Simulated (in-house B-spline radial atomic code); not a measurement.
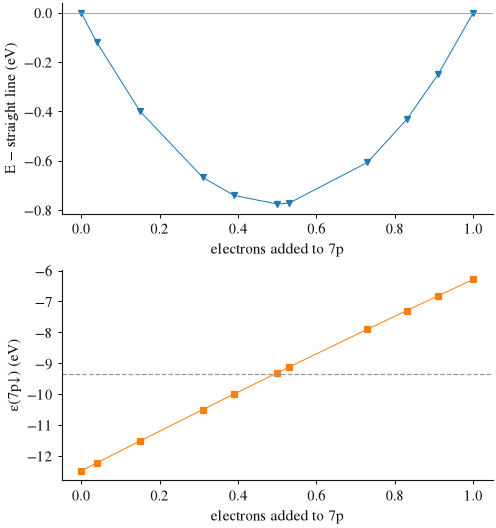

The calculation used an in-house B-spline radial code at this level: scalar-relativistic (spin-free one-electron X2C) PBE0, spin-polarised, spherical fractional occupations, Fermi nucleus, basis-set limit. The occupation of the 7p shell is varied from Ts⁺ ([Rn] 5f14 6d10 7s2 7p4 (high spin)) to Ts ([Rn] 5f14 6d10 7s2 7p5 (high spin)), with spherical fractional occupations. The plot shows the total energy less the straight line between the end points, and the eigenvalue of 7p↓ (the dashed line is minus the energy to take the whole electron out).

What does the shape say about the method?

The curve is convex (below the straight line), with the largest deviation among the points computed, −0.78 eV, at 0.5. The end points differ by 9.34 eV, the energy to take the electron out. The eigenvalue, which is the slope of the energy (Janak's theorem), moves from −12.5 eV at 0 to −6.29 eV at 1; for a straight line it would stay constant, and a parabola would sag by an eighth of this change, scaled to a whole electron, 0.78 eV. Convexity is the mark of the delocalisation error, which puts fractional charges too low; for p, d and f shells the spherical spreading of the fraction adds to it. Exact exchange at spherical fractional occupations leaves self-interaction in partly filled shells, which adds to the curvature.

Run times: 11 timed runs behind this took 0.33 to 0.44 s of wall time each (median 0.35 s), on one thread (processor not recorded).
